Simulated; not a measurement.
HfNH3Cl2F2: geometry relaxation (part 1 of 2)

HfNH3Cl2F2, computed with RHF/def2-SVP.

The input holds or restrains some coordinates. It belongs to a series of runs on one base structure; here: pulled along the bonds that form and break, towards end A.

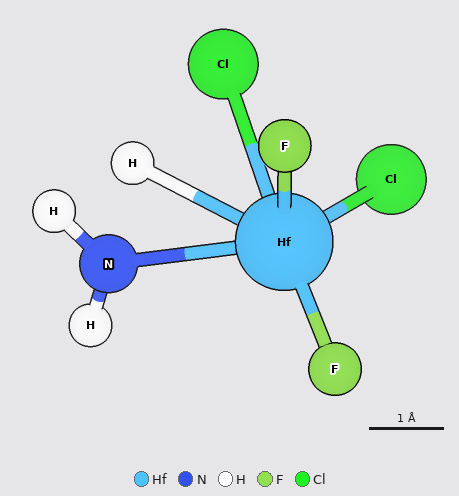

Figure 1. The structure as given in the input (ball-and-stick view, seen at a tilt). Sticks mark near contacts. Bond lengths as drawn: Cl–Hf 2.52 to 2.82 Å, F–Hf 1.98 Å, Hf–N 2.56 Å, H–Hf 2.62 Å and H–N 1.06 Å.

**Input**
```yaml
crystal:
  periodic: [false, false, false]
  atoms:
    - { symbol: Hf, position_ang: [0.0, 0.0, 0.0] }
    - { symbol: "N", position_ang: [0.0, 0.0, 2.56] }
    - { symbol: H, position_ang: [-0.877, -0.2713, 3.09] }
    - { symbol: H, position_ang: [0.877, 0.2713, 3.09] }
    - { symbol: F, position_ang: [1.8671, 0.0, -0.6593] }
    - { symbol: Cl, position_ang: [-1.1869, 2.0563, -0.8392] }
    - { symbol: F, position_ang: [-0.9326, -1.6157, -0.6593] }
    - { symbol: Cl, position_ang: [1.0572, 2.4585, 0.8892] }
    - { symbol: H, position_ang: [0.5567, 1.2946, 2.2106] }
basis:
  gaussian: { orbitals: def2-SVP }
hamiltonian:
  xc: hf
relax:
  f_tol: 0.15
  max_steps: 25
  restrain:
    - { distance: [0, 7], at: 3.72, k: 30.0 }
    - { distance: [8, 1], at: 2.26, k: 30.0 }
    - { distance: [0, 1], at: 2.21, k: 30.0 }
    - { distance: [8, 7], at: 1.37, k: 30.0 }
output:
  orbitals: {}
```

Machine: 2 threads of Arm Neoverse V2, 24 GiB of memory available, shared host.

Command:
```bash
dft run input.yaml --threads 2 --pin off --max-ram 3072MiB --backend cpu --events-out ev --progress --plain --runs-dir out
```

**Log**
```
The last accepted step is kept in [file] (removed where the run ends without a failure and the disk answers)
Engine: dft, aarch64-unknown-linux-gnu
Functional definition: HF
  exchange = exact_x
  correlation = 0
1287 factors; integrals over basis functions are off by at most 3.6e-4 eV
mean field evaluation 1: about -33224.7490 eV, gradient 5.4e1 eV
mean field evaluation 2: about -33224.9028 eV, gradient 5.4e1 eV
mean field evaluation 4: about -33231.2876 eV, gradient 3.1e0 eV
mean field evaluation 8: about -33231.3491 eV, gradient 2.9e-1 eV
mean field -33231.34954365 eV, -1221.2295707115 hartree, gradient 2.1e-5 eV, S^2 0.000000; 0 other end points of the search recorded, 0 dependent functions left out
the calculation of the forces begins
reference -33231.34954365 eV, -1221.2295707115 hartree; 37, 37 occupied and 88, 88 virtual orbitals, 1287 factors
relax step   1: F+E_penalty+E_count = -33231.34954365 eV  Δ(F+E_penalty+E_count) = +0.000e0 eV  max|allowed force component| = 2.573e0 eV/Å  E_restraint = 26.96521902 eV  max|allowed force component, restraints' pulls added| = 2.990e1 eV/Å  Δτ_max = 0.0000 Å  (39 SCF iters, accepted)
  distance Hf 0 - Cl 7 = 2.8200 Å
  distance H 8 - N 1 = 1.4519 Å
  distance Hf 0 - N 1 = 2.5600 Å
  distance H 8 - Cl 7 = 1.8306 Å
these checks for a lower state are left out or cut short: starts, cluster_reference, orbital_swaps, neighbouring_geometries, increment
1287 factors; integrals over basis functions are off by at most 3.6e-4 eV
mean field evaluation 16: about -33230.3183 eV, gradient 1.1e2 eV
mean field -33231.54941901 eV, -1221.2369159955 hartree, gradient 1.5e-5 eV, S^2 0.000000; 0 other end points of the search recorded, 0 dependent functions left out
[... from here on the field's lines of each further geometry are left out, up to the last ...]
relax step   2: F+E_penalty+E_count = -33231.54941901 eV  Δ(F+E_penalty+E_count) = -1.999e-1 eV  max|allowed force component| = 4.301e0 eV/Å  E_restraint = 12.57815409 eV  max|allowed force component, restraints' pulls added| = 2.225e1 eV/Å  Δτ_max = 0.1949 Å  (42 SCF iters, accepted)
relax step   3: F+E_penalty+E_count = -33232.20078095 eV  Δ(F+E_penalty+E_count) = -6.514e-1 eV  max|allowed force component| = 5.260e0 eV/Å  E_restraint = 4.62373632 eV  max|allowed force component, restraints' pulls added| = 1.199e1 eV/Å  Δτ_max = 0.1949 Å  (38 SCF iters, accepted)
relax step   4: F+E_penalty+E_count = -33233.28809955 eV  Δ(F+E_penalty+E_count) = -1.087e0 eV  max|allowed force component| = 4.172e0 eV/Å  E_restraint = 0.82824519 eV  max|allowed force component, restraints' pulls added| = 5.159e0 eV/Å  Δτ_max = 0.1949 Å  (37 SCF iters, accepted)
relax step   5: F+E_penalty+E_count = -33234.22616201 eV  Δ(F+E_penalty+E_count) = -9.381e-1 eV  max|allowed force component| = 1.782e0 eV/Å  E_restraint = 0.10293712 eV  max|allowed force component, restraints' pulls added| = 1.782e0 eV/Å  Δτ_max = 0.1947 Å  (43 SCF iters, accepted)
relax step   6: F+E_penalty+E_count = -33234.51505215 eV  Δ(F+E_penalty+E_count) = -2.889e-1 eV  max|allowed force component| = 1.693e0 eV/Å  E_restraint = 0.05363131 eV  max|allowed force component, restraints' pulls added| = 2.066e0 eV/Å  Δτ_max = 0.1949 Å  (37 SCF iters, accepted)
relax step   7: F+E_penalty+E_count = -33234.72182707 eV  Δ(F+E_penalty+E_count) = -2.068e-1 eV  max|allowed force component| = 1.749e0 eV/Å  E_restraint = 0.09049889 eV  max|allowed force component, restraints' pulls added| = 6.377e-1 eV/Å  Δτ_max = 0.2000 Å  (37 SCF iters, accepted)
relax step   8: F+E_penalty+E_count = -33234.72972605 eV  Δ(F+E_penalty+E_count) = -7.899e-3 eV  max|allowed force component| = 1.654e0 eV/Å  E_restraint = 0.07891773 eV  max|allowed force component, restraints' pulls added| = 2.608e-1 eV/Å  Δτ_max = 0.2000 Å  (38 SCF iters, accepted)
relax step   9: F+E_penalty+E_count = -33234.74343744 eV  Δ(F+E_penalty+E_count) = -1.371e-2 eV  max|allowed force component| = 1.856e0 eV/Å  E_restraint = 0.08746415 eV  max|allowed force component, restraints' pulls added| = 1.159e-1 eV/Å  Δτ_max = 0.0867 Å  (38 SCF iters, accepted)
relax step  10: F+E_penalty+E_count = -33234.72351998 eV  Δ(F+E_penalty+E_count) = +1.992e-2 eV  max|allowed force component| = 1.786e0 eV/Å  E_restraint = 0.08348235 eV  max|allowed force component, restraints' pulls added| = 8.147e-1 eV/Å  Δτ_max = 0.1687 Å  (37 SCF iters, rejected (line search))
relax step  11: F+E_penalty+E_count = -33234.72950644 eV  Δ(F+E_penalty+E_count) = +1.393e-2 eV  max|allowed force component| = 1.689e0 eV/Å  E_restraint = 0.06790027 eV  max|allowed force component, restraints' pulls added| = 3.379e-1 eV/Å  Δτ_max = 0.0744 Å  (39 SCF iters, accepted)
the calculation of the forces begins
reference -33234.74611761 eV, -1221.3543925021 hartree; 37, 37 occupied and 88, 88 virtual orbitals, 1287 factors
relax step  12: F+E_penalty+E_count = -33234.74611761 eV  Δ(F+E_penalty+E_count) = -1.661e-2 eV  max|allowed force component| = 1.723e0 eV/Å  E_restraint = 0.07795860 eV  max|allowed force component, restraints' pulls added| = 2.078e-2 eV/Å  Δτ_max = 0.0725 Å  (38 SCF iters, accepted)
  distance Hf 0 - Cl 7 = 3.7201 Å
  distance H 8 - N 1 = 2.2594 Å
  distance Hf 0 - N 1 = 2.1528 Å
  distance H 8 - Cl 7 = 1.3261 Å
1287 factors; integrals over basis functions are off by at most 6.0e-4 eV
mean field evaluation 128: about -33234.7461 eV, gradient 4.0e-5 eV
```

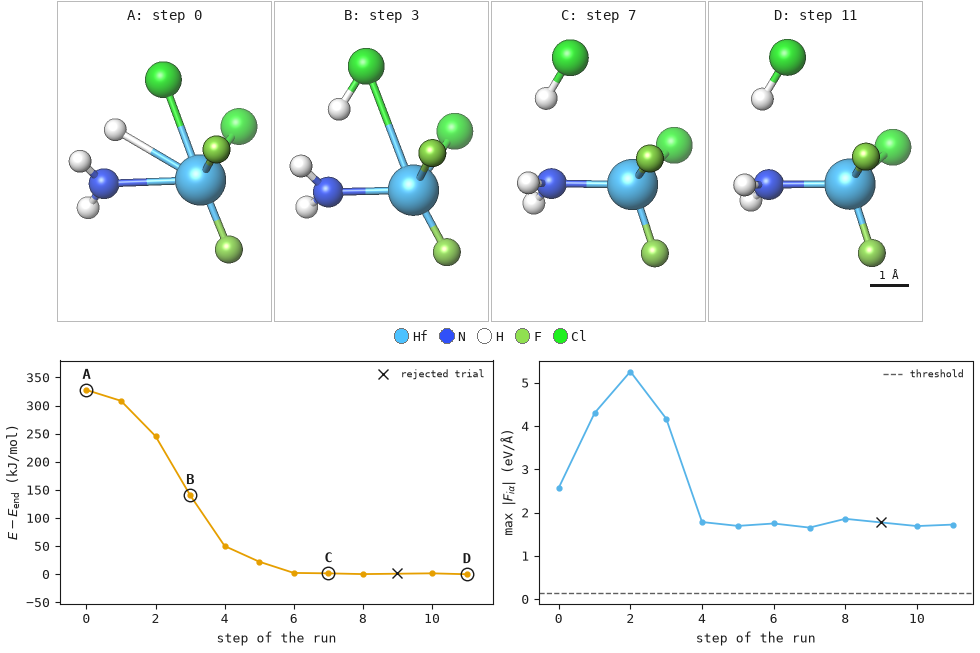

Figure 2. Frames of the restrained relaxation (ball-and-stick view, seen on its broad side) above the curves, on which the letters mark them (the first geometry is step 0 here and step 1 in the log).

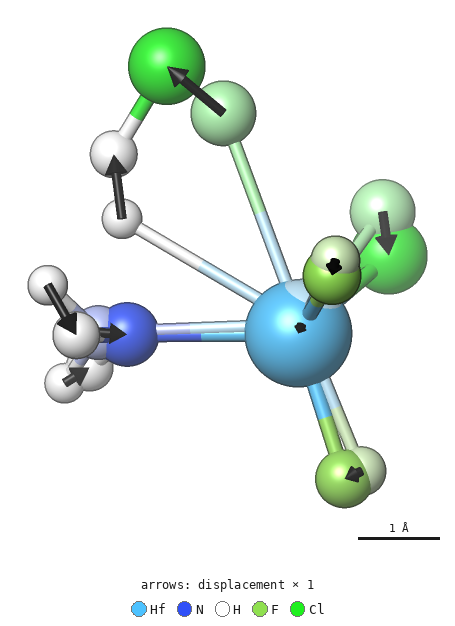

Figure 3. Start (faint) and end (solid) with the displacements as black arrows, at true length (ball-and-stick view, seen on its broad side). The two geometries are laid on each other by the best rigid fit. Over 11 geometry steps the energy falls by 327.7 kJ/mol. Largest force component: 2.6 eV/Å at the start, 1.7 eV/Å at the end. The line search rejected the trial step at point 9 (counted from 0) and went back. The largest move after the best rigid fit is that of Cl8, 0.93 Å. Largest moves by element: Cl 0.93 Å, H 0.82 Å, N 0.36 Å, F 0.25 Å, Hf 0.13 Å. Distances before and after: Hf1–Cl8 2.820 → 3.720 Å, Hf1–H9 2.622 → 3.234 Å, Cl8–H9 1.831 → 1.326 Å, Hf1–N2 2.560 → 2.153 Å. New bonds form: Cl8–H9 (1.83 → 1.33 Å). Bonds break: Hf1–Cl8 (2.82 → 3.72 Å). Among the angles that change: H3–N2–H4 120.0° → 108.0°, F5–Hf1–Cl6 109.5° → 116.2°, Cl6–Hf1–F7 109.5° → 105.2°. (Atoms are counted from 1 in the order of the input.)

```
mean field -33234.74611761 eV, -1221.3543925021 hartree, gradient 1.0e-5 eV, S^2 0.000000; 1 other end points of the search recorded, 0 dependent functions left out
the calculation of the forces begins
reference -33234.74611761 eV, -1221.3543925021 hartree; 37, 37 occupied and 88, 88 virtual orbitals, 1287 factors
Total energy: -33234.74611761 eV, -1221.3543925021 hartree
Atom 0 at    -0.075386    -0.095192     0.056555 Å, force     0.014876     0.073973     1.696359 eV/Å
Atom 1 at    -0.052335    -0.005514     2.207402 Å, force    -0.002997    -0.052317    -1.723061 eV/Å
Atom 2 at    -0.877736    -0.055854     2.781723 Å, force    -0.006010     0.011670    -0.005029 eV/Å
Atom 3 at     0.726939    -0.339407     2.751110 Å, force     0.001548    -0.005607     0.020778 eV/Å
Atom 4 at     1.718498    -0.145380    -0.586632 Å, force    -0.011249    -0.009969     0.007419 eV/Å
Atom 5 at    -1.493505     1.561740    -0.904321 Å, force    -0.003195    -0.004443     0.018191 eV/Å
Atom 6 at    -0.855585    -1.763108    -0.432403 Å, force     0.011456    -0.000282    -0.010353 eV/Å
Atom 7 at     1.471493     2.950274     1.530233 Å, force    -0.677304    -0.865351     0.758633 eV/Å
Atom 8 at     0.799116     2.086141     2.278334 Å, force     0.672876     0.852326    -0.762936 eV/Å
Dipole moment:    -0.083036    -0.218537     0.647422 e Å
```

**Trajectory as extended XYZ (Å, eV, eV/Å), 12 frames, from step=1 to step=12**
```
9
Properties=species:S:1:pos:R:3:forces:R:3 step=1 energy=-33231.34954
Hf    0.0000    0.0000    0.0000    1.4696   2.3440   0.5123
N     0.0000    0.0000    2.5600    1.9203   2.4234  -2.5730
H    -0.8770   -0.2713    3.0900    2.1939   1.3784  -0.4377
H     0.8770    0.2713    3.0900   -1.7566  -2.2855   0.2386
F     1.8671    0.0000   -0.6593   -2.4138  -0.8820   0.4916
Cl   -1.1869    2.0563   -0.8392   -0.7483  -2.4863  -0.5487
F    -0.9326   -1.6157   -0.6593    0.9171   1.5833   0.7917
Cl    1.0572    2.4585    0.8892    0.6971  -1.5748   2.3781
H     0.5567    1.2946    2.2106   -2.2794  -0.5004  -0.8529
9
Properties=species:S:1:pos:R:3:forces:R:3 step=2 energy=-33231.54942
Hf   -0.0434   -0.1197    0.0289    2.5095   4.3008   1.7228
N    -0.0136   -0.0890    2.5000    1.5471   1.5753  -1.5610
H    -0.8649   -0.2621    3.0849    1.7032   0.5737  -0.6946
H     0.8488    0.2444    3.0795   -2.5398  -1.8874  -1.0750
F     1.8375   -0.0104   -0.6524   -2.7140  -0.8727   0.7740
Cl   -1.1919    2.0272   -0.8423   -0.0404  -2.7110   0.0820
F    -0.9342   -1.6194   -0.6586   -0.2480  -0.4983  -0.1104
Cl    1.1161    2.5653    1.0256   -0.2318  -2.4099   3.0399
H     0.6070    1.4576    2.1164    0.0141   1.9294  -2.1777
```

Timing: the run behind this (9 atoms in its input) took 32 s on 2 threads of Arm Neoverse V2. The machine was shared with other jobs. The program was a development build.
